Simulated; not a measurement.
# Stretching a chain: linear Sr chain

Runs of a linear Sr chain, by PBE; each point is a run of its own.

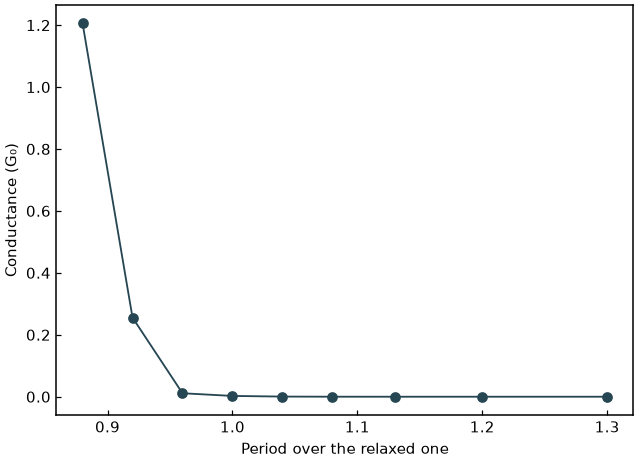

At the relaxed period the conductance is 0.00257 G₀; squeezed to 0.88 of it the chain has 1.21 and drawn out to 1.30 it has 2.26 × 10⁻⁹. Single conductances are uncertain: the largest of the program's own error estimates, for resonances and band edges, reaches 20 %, and others add to it. The atoms stay evenly spaced along the axis here, where a real chain might bend, pair up or break. The values count the open channels of a perfect chain, without contacts. Thermal smearing keeps some of them from being whole numbers.

Unless a measurement is named, the values are calculated.

Wall times in the study that this comes from, which may hold more runs than are used here (SCF and transmission, PBE, spin-polarised, Sr, 1 atom, cutoff 420 eV), all on 8 threads of Arm Neoverse V1, shared host:

| k-mesh | runs | wall time |
| --- | --- | --- |
| 1×1×21 | 1 | 86 s |
| 1×1×20 | 1 | 4.8 min |
| 1×1×19 | 1 | 3.9 min |
| 1×1×18 | 2 | 4.2 to 4.4 min each |
| 1×1×17 | 1 | 4.3 min |
| 1×1×16 | 1 | 4.6 min |
| 1×1×15 | 1 | 4.4 min |
| 1×1×14 | 1 | 4.2 min |
